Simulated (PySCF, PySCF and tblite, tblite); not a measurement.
**C5H6O: conformers and averaged spectra**

Which conformers does C5H6O (`C=CC(=O)C=C`) populate, and what do their averaged NMR parameters look like?

Computed with tblite 0.8.0 (tight binding) and PySCF 2.14.0 (DFT, with response routines of our own); each step states its level. Atoms count from 0 throughout.

## 1. The starting structure

12 atoms, charge 0, multiplicity 1; geometry from: MMFF94s geometry.

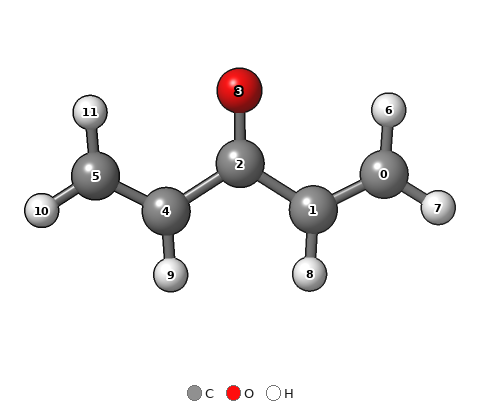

The starting geometry (carbon grey, oxygen red, hydrogen white), atoms numbered.

## 2. GFN2-xTB relaxation, conformer 1

Job settings and geometry (Å):

```
{"job": {"xc": "GFN2-xTB", "basis": "xTB", "kind": "relax"}, "charge": 0, "multiplicity": 1}
C      2.345800     0.651400    -0.282500
C      1.306500    -0.167800    -0.052100
C     -0.071600     0.346400     0.010300
O     -0.352800     1.539400    -0.172800
C     -1.117400    -0.684200     0.289000
C     -2.414700    -0.343800     0.349200
H      2.183900     1.721400    -0.448300
H      3.362000     0.288600    -0.315400
H      1.482600    -1.233300     0.119500
H     -0.808300    -1.710700     0.427200
H     -3.175400    -1.089600     0.549800
H     -2.739400     0.681500     0.213500
```

Started as:

```sh
> OMP_NUM_THREADS=1 python ens_run.py task.json out
```

The driver reads the study from task.json and runs its stages one after another.

Log:

```text
step      E/eV     max force
  0    -482.75452    1.732
  1    -482.78156    1.573
  2    -482.80232    0.278
  3    -482.80600    0.149
  4    -482.80770    0.158
  5    -482.80823    0.083
  6    -482.80879    0.109
  7    -482.80989    0.159
  8    -482.81060    0.113
  9    -482.81099    0.044
 10    -482.81113    0.034
 11    -482.81113    0.034
 12    -482.81119    0.027
 13    -482.81132    0.019
 14    -482.81135    0.013
 15    -482.81136    0.013
 16    -482.81138    0.011
 17    -482.81139    0.011
 18    -482.81140    0.009
 19    -482.81140    0.005
 20    -482.81141    0.006
 21    -482.81141    0.005
 22    -482.81141    0.006
 23    -482.81142    0.005
 24    -482.81142    0.004
 25    -482.81142    0.005
 26    -482.81142    0.004
 27    -482.81143    0.004
```

Gain 0.057 eV; displacement 0.02 Å root mean square.

GFN2-xTB relaxation, conformer 2:

Job settings and geometry (Å):

```
{"job": {"xc": "GFN2-xTB", "basis": "xTB", "kind": "relax"}, "charge": 0, "multiplicity": 1}
C     -2.054400     0.575300    -0.056500
C     -1.401500    -0.576200     0.009700
C      0.084200    -0.807900    -0.026300
O      0.505000    -1.941000     0.078300
C      0.975300     0.360700    -0.213900
C      2.299500     0.187900    -0.254300
H     -1.587500     1.547700    -0.169800
H     -3.142300     0.582500     0.002400
H     -1.951400    -1.509600     0.137000
H      0.554000     1.350000    -0.334600
H      2.971100     1.028400    -0.393900
H      2.749200    -0.798400    -0.135800
```

Log:

```text
step      E/eV     max force
  0    -482.72997    0.780
  1    -482.74300    0.437
  2    -482.74954    0.201
  3    -482.75170    0.096
  4    -482.75248    0.096
  5    -482.75295    0.108
  6    -482.75372    0.100
  7    -482.75479    0.083
  8    -482.75517    0.054
  9    -482.75545    0.057
 10    -482.75574    0.058
 11    -482.75606    0.085
 12    -482.75628    0.035
 13    -482.75628    0.035
 14    -482.75636    0.029
 15    -482.75649    0.028
 16    -482.75656    0.027
 17    -482.75663    0.020
 18    -482.75667    0.021
 19    -482.75672    0.021
 20    -482.75678    0.026
 21    -482.75682    0.014
 22    -482.75684    0.016
 23    -482.75687    0.016
 24    -482.75690    0.023
 25    -482.75694    0.024
 26    -482.75697    0.012
 27    -482.75699    0.012
 28    -482.75700    0.012
 29    -482.75701    0.009
 30    -482.75702    0.007
 31    -482.75703    0.008
 32    -482.75704    0.008
 33    -482.75704    0.008
 34    -482.75705    0.006
 35    -482.75705    0.005
 36    -482.75706    0.005
 37    -482.75706    0.005
 38    -482.75706    0.005
 39    -482.75706    0.005
 40    -482.75707    0.007
 41    -482.75707    0.007
 42    -482.75707    0.006
 43    -482.75708    0.005
 44    -482.75708    0.004
 45    -482.75708    0.005
 46    -482.75709    0.004
 47    -482.75709    0.005
 48    -482.75709    0.008
 49    -482.75710    0.012
 50    -482.75711    0.016
 51    -482.75714    0.018
 52    -482.75717    0.020
 53    -482.75725    0.026
 54    -482.75743    0.058
 55    -482.75771    0.074
 56    -482.75720    0.197
 57    -482.75777    0.242
 58    -482.75958    0.071
 59    -482.76083    0.071
 60    -482.75811    0.310
 61    -482.76236    0.073
 62    -482.76308    0.058
 63    -482.76391    0.190
 64    -482.76478    0.054
 65    -482.76510    0.053
 66    -482.76587    0.078
 67    -482.76611    0.038
 68    -482.76632    0.034
 69    -482.76640    0.026
 70    -482.76645    0.013
 71    -482.76647    0.010
 72    -482.76649    0.010
 73    -482.76651    0.012
 74    -482.76653    0.011
 75    -482.76655    0.010
 76    -482.76656    0.011
 77    -482.76658    0.017
 78    -482.76662    0.024
 79    -482.76666    0.024
 80    -482.76670    0.020
 81    -482.76675    0.023
 82    -482.76680    0.023
 83    -482.76688    0.027
 84    -482.76697    0.028
 85    -482.76704    0.023
 86    -482.76710    0.031
 87    -482.76718    0.036
 88    -482.76730    0.033
 89    -482.76747    0.030
 90    -482.76766    0.030
 91    -482.76783    0.031
 92    -482.76797    0.037
 93    -482.76813    0.029
 94    -482.76825    0.021
 95    -482.76833    0.016
 96    -482.76836    0.011
 97    -482.76838    0.008
 98    -482.76839    0.009
 99    -482.76840    0.008
100    -482.76840    0.007
101    -482.76841    0.006
102    -482.76842    0.005
103    -482.76843    0.005
104    -482.76843    0.004
105    -482.76843    0.005
106    -482.76844    0.004
```

The energy fell by 0.038 eV, and the atoms moved 0.28 Å (root mean square).

GFN2-xTB relaxation, conformer 3:

Job settings and geometry (Å):

```
{"job": {"xc": "GFN2-xTB", "basis": "xTB", "kind": "relax"}, "charge": 0, "multiplicity": 1}
C      1.521900    -0.637900     0.696300
C      1.176300     0.613200     0.319000
C     -0.192900     1.134100     0.211800
O     -0.413900     2.335500     0.419700
C     -1.336400     0.253600    -0.165200
C     -1.261800    -0.818900    -0.971600
H      0.776000    -1.390900     0.929800
H      2.564200    -0.908100     0.804300
H      1.958100     1.353800     0.175200
H     -2.305400     0.600000     0.188600
H     -2.156700    -1.375500    -1.227500
H     -0.328100    -1.159500    -1.406300
```

Log:

```text
step      E/eV     max force
  0    -482.67739    1.567
  1    -482.70270    1.606
  2    -482.73057    0.227
  3    -482.73408    0.171
  4    -482.73704    0.154
  5    -482.73785    0.102
  6    -482.73885    0.140
  7    -482.74048    0.179
  8    -482.74153    0.107
  9    -482.74227    0.077
 10    -482.74289    0.079
 11    -482.74380    0.126
 12    -482.74508    0.147
 13    -482.74647    0.109
 14    -482.74749    0.074
 15    -482.74824    0.100
 16    -482.74891    0.093
 17    -482.74943    0.058
 18    -482.74982    0.051
 19    -482.75019    0.077
 20    -482.75068    0.096
 21    -482.75121    0.071
 22    -482.75160    0.053
 23    -482.75185    0.052
 24    -482.75208    0.077
 25    -482.75229    0.071
 26    -482.75244    0.036
 27    -482.75244    0.036
 28    -482.75248    0.031
 29    -482.75251    0.015
 30    -482.75253    0.013
 31    -482.75257    0.011
 32    -482.75258    0.011
 33    -482.75260    0.013
 34    -482.75263    0.015
 35    -482.75266    0.020
 36    -482.75270    0.026
 37    -482.75274    0.020
 38    -482.75277    0.018
 39    -482.75282    0.020
 40    -482.75288    0.024
 41    -482.75294    0.030
 42    -482.75300    0.026
 43    -482.75305    0.016
 44    -482.75307    0.013
 45    -482.75309    0.012
 46    -482.75311    0.013
 47    -482.75312    0.008
 48    -482.75312    0.004
 49    -482.75313    0.003
```

The energy fell by 0.076 eV, and the atoms moved 0.08 Å (root mean square).

## 3. Shieldings, conformer 1: PBE0/pcSseg-1 in chloroform

Job settings and geometry (Å):

```
{"job": {"xc": "PBE0", "basis": "pcSseg-1", "solvent": "chloroform", "kind": "nmr", "pop": true}, "charge": 0, "multiplicity": 1}
C      2.334306     0.644625    -0.279712
C      1.309049    -0.164398    -0.043552
C     -0.080093     0.348182     0.005441
O     -0.349808     1.520381    -0.167275
C     -1.116024    -0.674518     0.280677
C     -2.401397    -0.351722     0.351947
H      2.162077     1.697128    -0.440156
H      3.352833     0.297510    -0.320739
H      1.448882    -1.223425     0.121032
H     -0.778423    -1.691686     0.420636
H     -3.173535    -1.075346     0.551168
H     -2.706668     0.672585     0.207892
```

Log:

```text
coarse grid: 10240 points
cycle   1  E = -268.8093589144  dE =  8.321e-01  |g| = 7.608e-01  |ddm| = 3.165e+00
cycle   2  E = -268.4955559385  dE =  3.138e-01  |g| = 1.480e+00  |ddm| = 2.415e+00
cycle   3  E = -268.9189678529  dE = -4.234e-01  |g| = 1.492e-01  |ddm| = 1.875e+00
cycle   4  E = -268.9241568709  dE = -5.189e-03  |g| = 4.276e-02  |ddm| = 1.521e-01
cycle   5  E = -268.9245780268  dE = -4.212e-04  |g| = 8.990e-03  |ddm| = 4.010e-02
cycle   6  E = -268.9245952952  dE = -1.727e-05  |g| = 3.237e-03  |ddm| = 9.448e-03
cycle   7  E = -268.9245973227  dE = -2.027e-06  |g| = 1.324e-03  |ddm| = 4.203e-03
final grid: 99480 points
cycle   8  E = -268.9711192453  dE = -1.180e-05  |g| = 1.159e-02  |ddm| = 2.890e-02
cycle   9  E = -268.9710532045  dE =  6.604e-05  |g| = 2.207e-02  |ddm| = 2.758e-02
cycle  10  E = -268.9711465798  dE = -9.338e-05  |g| = 1.817e-03  |ddm| = 1.928e-02
cycle  11  E = -268.9711472976  dE = -7.178e-07  |g| = 1.285e-04  |ddm| = 1.528e-03
cycle  12  E = -268.9711473005  dE = -2.862e-09  |g| = 6.505e-05  |ddm| = 1.867e-04
cycle  13  E = -268.9711473015  dE = -9.512e-10  |g| = 6.997e-06  |ddm| = 5.138e-05
converged SCF energy = -268.9711473015

GIAO shielding tensors (ppm)
atom      isotropic    diamagn.    paramagn.     s11        s22        s33       span
  0 C       44.059     253.458    -209.399    -77.415     30.385    179.208    256.623
  1 C       44.161     258.628    -214.468    -70.317     61.098    141.701    212.018
  2 C       -4.625     247.961    -252.587    -88.906    -28.610    103.640    192.546
  3 O     -203.824     403.382    -607.206   -715.308   -324.221    428.058   1143.365
  4 C       44.151     258.620    -214.469    -70.332     61.083    141.703    212.035
  5 C       44.077     253.437    -209.361    -77.403     30.417    179.216    256.619
  6 H       24.539      30.869      -6.330     21.690     23.786     28.140      6.449
  7 H       25.218      28.218      -3.000     22.784     25.093     27.777      4.993
  8 H       24.785      32.531      -7.746     21.593     23.925     28.837      7.245
  9 H       24.785      32.518      -7.734     21.592     23.924     28.837      7.245
 10 H       25.219      28.195      -2.976     22.785     25.094     27.778      4.993
 11 H       24.540      30.861      -6.321     21.691     23.787     28.141      6.450
```

Run time: 9.9 s. Hardware: 1 thread of Arm Neoverse V1, shared host; peak memory 0.67 GiB.

In short: HOMO -7.59 eV, LUMO -2.30 eV; dipole 3.10 D.

## 4. Single-point energy, conformer 1: PBE0/def2-TZVP in chloroform

The job, as its differences from that of step 3:

```diff
@@ -1,2 +1,2 @@
-{"job": {"xc": "PBE0", "basis": "pcSseg-1", "solvent": "chloroform", "kind": "nmr", "pop": true}, "charge": 0, "multiplicity": 1}
+{"job": {"xc": "PBE0", "basis": "def2-TZVP", "solvent": "chloroform", "kind": "sp"}, "charge": 0, "multiplicity": 1}
 C      2.334306     0.644625    -0.279712
```

Log:

```text
coarse grid: 10240 points
cycle   1  E = -268.9900545198  dE =  8.277e-01  |g| = 7.837e-01  |ddm| = 2.696e+00
cycle   2  E = -268.6506703753  dE =  3.394e-01  |g| = 1.537e+00  |ddm| = 3.244e+00
cycle   3  E = -269.1047102602  dE = -4.540e-01  |g| = 1.647e-01  |ddm| = 2.678e+00
cycle   4  E = -269.1108547270  dE = -6.144e-03  |g| = 4.927e-02  |ddm| = 1.352e-01
cycle   5  E = -269.1114032445  dE = -5.485e-04  |g| = 1.003e-02  |ddm| = 4.123e-02
cycle   6  E = -269.1114234413  dE = -2.020e-05  |g| = 4.281e-03  |ddm| = 1.073e-02
cycle   7  E = -269.1114273999  dE = -3.959e-06  |g| = 1.542e-03  |ddm| = 5.614e-03
final grid: 99480 points
cycle   8  E = -269.1000495932  dE = -3.859e-05  |g| = 1.131e-02  |ddm| = 9.264e-02
cycle   9  E = -269.0999886153  dE =  6.098e-05  |g| = 2.128e-02  |ddm| = 2.272e-02
cycle  10  E = -269.1000747275  dE = -8.611e-05  |g| = 2.003e-03  |ddm| = 1.743e-02
cycle  11  E = -269.1000755378  dE = -8.103e-07  |g| = 1.989e-04  |ddm| = 2.132e-03
cycle  12  E = -269.1000755463  dE = -8.467e-09  |g| = 7.452e-05  |ddm| = 2.154e-04
cycle  13  E = -269.1000755475  dE = -1.184e-09  |g| = 1.469e-05  |ddm| = 5.783e-05
cycle  14  E = -269.1000755475  dE = -3.706e-11  |g| = 6.907e-06  |ddm| = 1.470e-05
converged SCF energy = -269.1000755475
```

Wall time 10 s (1 thread of Arm Neoverse V1, shared host); peak memory 0.77 GiB.

In short: HOMO -7.54 eV, LUMO -2.33 eV; dipole 3.18 D.

## 5. Shieldings, conformer 2: PBE0/pcSseg-1 in chloroform

Job settings and geometry (Å):

```
{"job": {"xc": "PBE0", "basis": "pcSseg-1", "solvent": "chloroform", "kind": "nmr", "pop": false}, "charge": 0, "multiplicity": 1}
C     -1.988889     0.575958     0.095155
C     -1.397165    -0.593957    -0.100342
C      0.064337    -0.831695    -0.051320
O      0.504198    -1.920096     0.262376
C      0.945691     0.304830    -0.405964
C      2.257125     0.237709    -0.214663
H     -1.436137     1.481505     0.284046
H     -3.062351     0.669574     0.100743
H     -1.983860    -1.494093    -0.230872
H      0.479876     1.175202    -0.842499
H      2.924219     1.043330    -0.470819
H      2.694154    -0.648952     0.216474
```

Log:

```text
coarse grid: 10240 points
cycle   1  E = -268.8080649386  dE =  8.350e-01  |g| = 7.564e-01  |ddm| = 3.152e+00
cycle   2  E = -268.5051560666  dE =  3.029e-01  |g| = 1.462e+00  |ddm| = 2.170e+00
cycle   3  E = -268.9161635916  dE = -4.110e-01  |g| = 1.513e-01  |ddm| = 1.670e+00
cycle   4  E = -268.9215171073  dE = -5.354e-03  |g| = 4.338e-02  |ddm| = 1.544e-01
cycle   5  E = -268.9219398372  dE = -4.227e-04  |g| = 1.132e-02  |ddm| = 4.141e-02
cycle   6  E = -268.9219677572  dE = -2.792e-05  |g| = 4.048e-03  |ddm| = 1.108e-02
cycle   7  E = -268.9219712699  dE = -3.513e-06  |g| = 1.398e-03  |ddm| = 3.813e-03
final grid: 99480 points
cycle   8  E = -268.9691391266  dE = -1.135e-05  |g| = 1.194e-02  |ddm| = 2.722e-02
cycle   9  E = -268.9690677626  dE =  7.136e-05  |g| = 2.287e-02  |ddm| = 2.721e-02
cycle  10  E = -268.9691677138  dE = -9.995e-05  |g| = 1.778e-03  |ddm| = 1.897e-02
cycle  11  E = -268.9691683961  dE = -6.823e-07  |g| = 1.882e-04  |ddm| = 1.339e-03
cycle  12  E = -268.9691684013  dE = -5.262e-09  |g| = 1.201e-04  |ddm| = 2.391e-04
cycle  13  E = -268.9691684048  dE = -3.456e-09  |g| = 2.542e-05  |ddm| = 1.042e-04
cycle  14  E = -268.9691684049  dE = -1.450e-10  |g| = 7.764e-06  |ddm| = 2.242e-05
converged SCF energy = -268.9691684049

GIAO shielding tensors (ppm)
atom      isotropic    diamagn.    paramagn.     s11        s22        s33       span
  0 C       48.233     256.966    -208.733    -75.569     46.827    173.442    249.011
  1 C       38.914     256.793    -217.879    -67.539     47.177    137.102    204.640
  2 C       -9.383     248.167    -257.550    -91.605    -37.288    100.745    192.349
  3 O     -253.719     402.324    -656.043   -805.063   -340.529    384.436   1189.499
  4 C       48.929     259.583    -210.653    -69.791     62.164    154.416    224.207
  5 C       44.735     253.348    -208.613    -76.445     31.087    179.564    256.009
  6 H       25.122      32.331      -7.209     21.933     25.053     28.382      6.449
  7 H       25.041      28.237      -3.196     22.417     25.054     27.653      5.236
  8 H       25.003      30.316      -5.313     22.763     24.019     28.228      5.465
  9 H       24.423      33.400      -8.977     20.563     23.201     29.505      8.942
 10 H       25.214      28.986      -3.772     22.658     25.114     27.869      5.211
 11 H       24.652      30.685      -6.033     21.596     24.192     28.168      6.572
```

Run time: 8.6 s. Hardware: 1 thread of Arm Neoverse V1, shared host; peak memory 0.72 GiB.

This run: HOMO -7.58 eV, LUMO -2.10 eV; dipole 3.79 D.

[end of part 1 of 3]
